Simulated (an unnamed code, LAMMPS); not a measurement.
# Amorphous Hg30S21Se9 (60 atoms): a short ab initio trajectory, part 2 of 3

How do the atoms of amorphous Hg30S21Se9 (60 atoms) move, and what local order do they keep?

unnamed code; Kohn-Sham DFT, LDA, PAW (set soft_2), plane waves.

The cell: 30 Hg, 21 S and 9 Se. The quench rate of 3 K/ps is many orders above laboratory rates. The starting topology of bonds comes from the classical model. The Brillouin zone is sampled at Γ only, in a cell whose shortest periodic width is 12 Å. The levels lack spin–orbit coupling.

So far: The starting structure; The classical run that made the cell; Dynamics started at 400 K.

**3. Dynamics started at 400 K (continued)**

The trajectory, sampled:

| time (fs) | T (K) | potential (meV/atom) | conserved (meV/atom) |
| --- | --- | --- | --- |
| 0.0 | 400 | 0.0 | 0.00 |
| 8.0 | 406 | -0.8 | 0.00 |
| 14.0 | 412 | -1.5 | 0.00 |
| 22.0 | 427 | -3.5 | 0.01 |
| 28.0 | 451 | -6.5 | 0.01 |
| 36.0 | 506 | -13.4 | 0.01 |
| 44.0 | 593 | -24.6 | 0.01 |
| 50.0 | 673 | -34.8 | -0.05 |
| 58.0 | 685 | -36.4 | -0.24 |
| 64.0 | 589 | -23.8 | 0.20 |
| 72.0 | 760 | -46.1 | -0.26 |
| 80.0 | 773 | -47.5 | -0.10 |
| 86.0 | 708 | -39.1 | 0.03 |
| 94.0 | 735 | -42.6 | -0.03 |
| 100.0 | 795 | -50.3 | -0.10 |
| 108.0 | 766 | -46.6 | -0.12 |

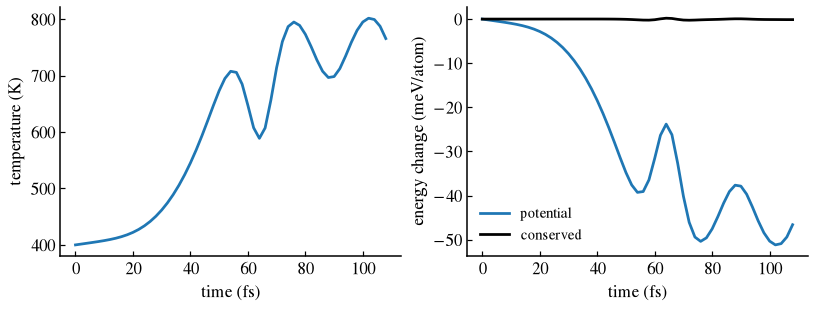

Temperature and energies against time.

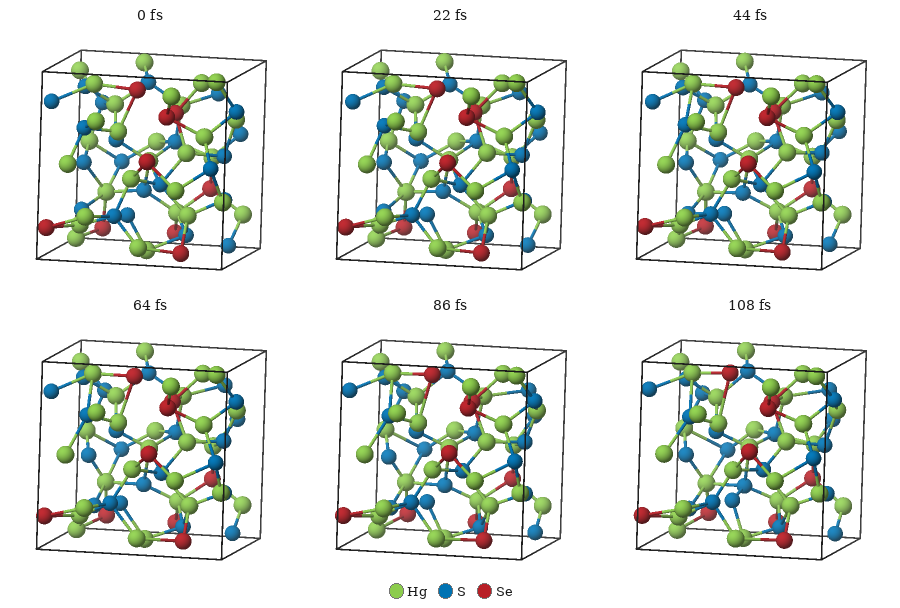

6 frames of the run.

Mean square displacement from the first frame to the last: Hg 0.049 Å², S 0.22 Å², Se 0.12 Å².

The mean square displacement by time lag:

| time lag (fs) | Hg (Å²) | S (Å²) | Se (Å²) |
| --- | --- | --- | --- |
| 2.0 | 2.2e-5 | 2.8e-4 | 5.8e-5 |
| 4.0 | 8.8e-5 | 0.00113 | 2.3e-4 |
| 8.0 | 3.5e-4 | 0.00450 | 9.3e-4 |
| 10.0 | 5.4e-4 | 0.00698 | 0.00145 |
| 14.0 | 0.00106 | 0.0134 | 0.00282 |
| 16.0 | 0.00138 | 0.0173 | 0.00367 |
| 18.0 | 0.00174 | 0.0216 | 0.00462 |
| 22.0 | 0.00258 | 0.0313 | 0.00685 |
| 24.0 | 0.00306 | 0.0367 | 0.00812 |
| 30.0 | 0.00472 | 0.0542 | 0.0125 |
| 32.0 | 0.00534 | 0.0605 | 0.0141 |
| 36.0 | 0.00670 | 0.0732 | 0.0177 |
| 38.0 | 0.00743 | 0.0797 | 0.0196 |
| 40.0 | 0.00819 | 0.0861 | 0.0216 |
| 44.0 | 0.00982 | 0.0988 | 0.0258 |
| 46.0 | 0.0107 | 0.105 | 0.0280 |
| 50.0 | 0.0125 | 0.117 | 0.0326 |
| 54.0 | 0.0144 | 0.129 | 0.0375 |

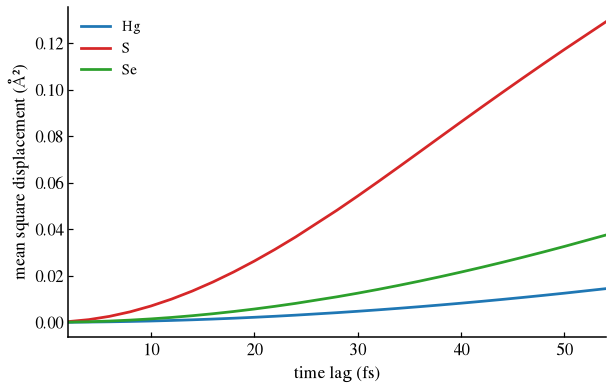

Mean square displacement against time lag.

Over the second half of 108 fs the temperature averages 727 K, rising from about 650 to 784 K (means over the first and last quarter of that half). The conserved energy stays within 0.46 meV/atom, peak to peak. From first frame to last S has the largest mean square displacement, 0.22 Å² at the end; the farthest move is 0.80 Å. The mean temperature of 727 K lies well off the 400 K of the input: without a thermostat, the energy that the start releases heats the cell. The run spans 0.11 ps, too short for its means to be equilibrium values.

**4. Distances and neighbours late in the run**

The g(r) is a mean over the second half; what follows it is taken at the last frame.

Density 7.30 g/cm³, 28.05 Å³ an atom.

Mean of 15 frames. g(r), total and by pair (bins of 0.2 Å):

| r (Å) | total | Hg-Hg | Hg-S | Hg-Se | S-S | S-Se | Se-Se |
| --- | --- | --- | --- | --- | --- | --- | --- |
| 1.70 | 0.02 | 0.00 | 0.00 | 0.00 | 0.20 | 0.00 | 0.00 |
| 1.90 | 0.08 | 0.00 | 0.00 | 0.00 | 0.62 | 0.00 | 0.00 |
| 2.10 | 0.06 | 0.00 | 0.09 | 0.00 | 0.23 | 0.00 | 0.00 |
| 2.30 | 0.78 | 0.00 | 2.10 | 0.00 | 0.31 | 0.00 | 0.00 |
| 2.50 | 2.37 | 0.00 | 4.62 | 4.83 | 0.26 | 0.00 | 0.00 |
| 2.70 | 1.54 | 0.00 | 2.72 | 3.74 | 0.19 | 0.00 | 0.00 |
| 2.90 | 0.67 | 0.22 | 1.05 | 1.55 | 0.08 | 0.00 | 0.25 |
| 3.10 | 0.53 | 0.46 | 0.47 | 1.14 | 0.33 | 0.00 | 1.49 |
| 3.30 | 0.46 | 0.93 | 0.12 | 0.28 | 0.97 | 0.00 | 1.01 |
| 3.50 | 0.71 | 1.33 | 0.30 | 0.41 | 1.28 | 0.00 | 2.15 |
| 3.70 | 0.74 | 1.05 | 0.50 | 0.44 | 1.17 | 0.39 | 2.25 |
| 3.90 | 1.10 | 1.50 | 0.53 | 0.82 | 2.09 | 1.29 | 1.09 |
| 4.10 | 1.57 | 2.29 | 0.72 | 1.08 | 2.07 | 2.67 | 2.24 |
| 4.30 | 1.72 | 2.37 | 1.06 | 0.70 | 2.33 | 2.44 | 4.91 |
| 4.50 | 1.22 | 1.42 | 1.14 | 0.61 | 1.48 | 1.69 | 0.84 |
| 4.70 | 1.04 | 0.90 | 1.21 | 1.02 | 0.86 | 1.17 | 0.76 |
| 4.90 | 0.94 | 0.62 | 1.15 | 1.17 | 0.80 | 1.01 | 0.00 |
| 5.10 | 0.84 | 0.80 | 1.07 | 0.76 | 0.64 | 0.65 | 0.21 |
| 5.30 | 0.88 | 0.75 | 0.91 | 1.37 | 0.83 | 0.52 | 0.40 |
| 5.50 | 0.76 | 0.42 | 0.92 | 1.30 | 0.60 | 0.52 | 0.33 |
| 5.70 | 0.84 | 0.61 | 1.06 | 0.87 | 0.85 | 0.68 | 0.74 |

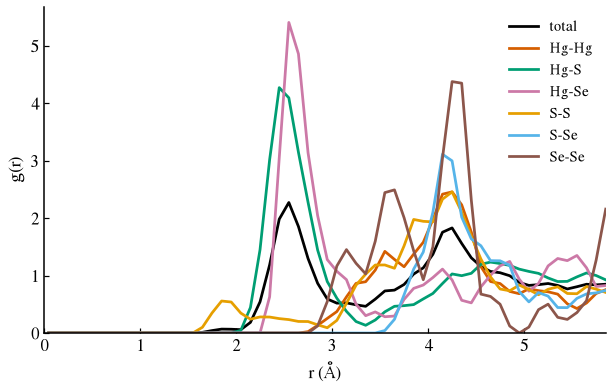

Pair distribution functions, lightly smoothed.

Bonds by pair of elements; cutoffs follow the first minimum of g(r), held within bounds set by covalent radii, and pairs that aren't listed don't count as bonded:

| pair A-B | cutoff (Å) | bonds | mean length (Å) | spread (Å) | shortest (Å) | B about A | A about B |
| --- | --- | --- | --- | --- | --- | --- | --- |
| Hg-S | 3.15 | 67 | 2.59 | 0.19 | 2.29 | 2.23 | 3.19 |
| Hg-Se | 2.98 | 28 | 2.63 | 0.139 | 2.42 | 0.933 | 3.11 |
| S-S | 2.37 | 2 | 2.06 | 0.147 | 1.92 | 0.19 | 0.19 |

The cutoff for Hg-Se falls short of the minimum of g(r), so counts run low and odd coordinations can be artefacts.

How many atoms have how many bonded neighbours:

| element | mean | 2 | 3 | 4 |
| --- | --- | --- | --- | --- |
| Hg | 3.17 | 3 | 19 | 8 |
| S | 3.38 | 3 | 7 | 11 |
| Se | 3.11 | 1 | 6 | 2 |

Bond angles, per cent of each kind in bins of 5°:

| angle (°) | Hg-S-Hg | S-Hg-S | S-Hg-Se | Hg-Se-Hg |
| --- | --- | --- | --- | --- |
| 70–75 | 1.2 | 1.9 | 0.0 | 0.0 |
| 75–80 | 3.7 | 3.8 | 0.0 | 0.0 |
| 80–85 | 4.9 | 0.0 | 2.1 | 3.2 |
| 85–90 | 6.2 | 5.7 | 6.4 | 3.2 |
| 90–95 | 6.2 | 13.2 | 2.1 | 6.5 |
| 95–100 | 8.6 | 5.7 | 6.4 | 12.9 |
| 100–105 | 12.3 | 9.4 | 17.0 | 29.0 |
| 105–110 | 12.3 | 13.2 | 10.6 | 22.6 |
| 110–115 | 17.3 | 7.5 | 8.5 | 3.2 |
| 115–120 | 7.4 | 11.3 | 17.0 | 9.7 |
| 120–125 | 4.9 | 11.3 | 4.3 | 3.2 |
| 125–130 | 1.2 | 7.5 | 12.8 | 3.2 |
| 130–135 | 3.7 | 3.8 | 6.4 | 3.2 |
| 135–140 | 2.5 | 3.8 | 0.0 | 0.0 |
| 140–145 | 2.5 | 0.0 | 2.1 | 0.0 |
| 145–150 | 1.2 | 0.0 | 0.0 | 0.0 |
| 150–155 | 0.0 | 1.9 | 4.3 | 0.0 |
| 155–160 | 3.7 | 0.0 | 0.0 | 0.0 |

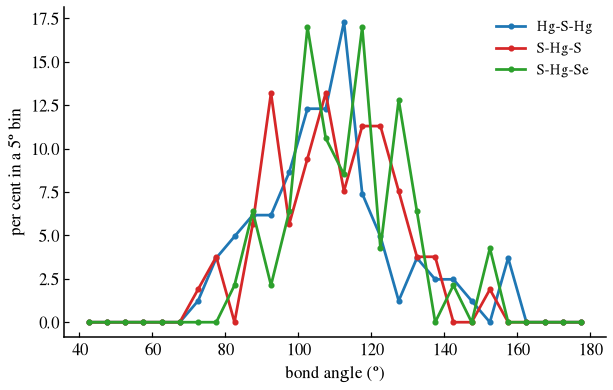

Distributions of the most common bond angles.

Bond angles (no mean is given where the spread exceeds 20°):

| angle | count | mean (°) | spread (°) |
| --- | --- | --- | --- |
| Hg-S-Hg | 81 | 108 | 18.7 |
| S-Hg-S | 53 | 109 | 16.5 |
| S-Hg-Se | 47 | 113 | 15.7 |
| Hg-Se-Hg | 31 | 105 | 10.8 |
| Hg-S-S | 9 | 99.9 | 7.7 |

Bond length by coordination (bonds to H left out):

| element | coordination | atoms | mean bond length (Å) |
| --- | --- | --- | --- |
| Hg | 2 | 3 | 2.56 |
| Hg | 3 | 19 | 2.59 |
| Hg | 4 | 8 | 2.64 |
| S | 2 | 3 | 2.39 |
| S | 3 | 7 | 2.55 |
| S | 4 | 11 | 2.59 |
| Se | 2 | 1 | 2.45 |
| Se | 3 | 6 | 2.62 |
| Se | 4 | 2 | 2.70 |

Rings of the network by King's shortest-path rule, up to 12 atoms, one path for each pair of neighbours; H, halogens, alkali and alkaline-earth atoms are left out, and the last column divides by all other atoms, bonded or not:

| ring size (atoms) | rings | per network atom |
| --- | --- | --- |
| 4 | 2 | 0.033 |
| 5 | 3 | 0.05 |
| 6 | 16 | 0.267 |
| 7 | 3 | 0.05 |
| 8 | 23 | 0.383 |
| 9 | 6 | 0.1 |
| 10 | 21 | 0.35 |
| 12 | 1 | 0.017 |

Rings of 8 atoms are the most common (31 % of those counted); sizes run from 4 to 12, where the search stops.

Measured cost: 6.2 min on 4 threads of Intel Xeon 6975P-C (Granite Rapids), shared host (unnamed code, dynamics of 54 steps, LDA, Hg10Se3S7, 60 atoms, k-mesh 1×1×1, cutoff 420 eV).

[end of part 2 of 3]

[Hosts, paths, dates, database ids (printed as entryN), source tags and the programs' standing remarks are cut or masked in the printed files.]
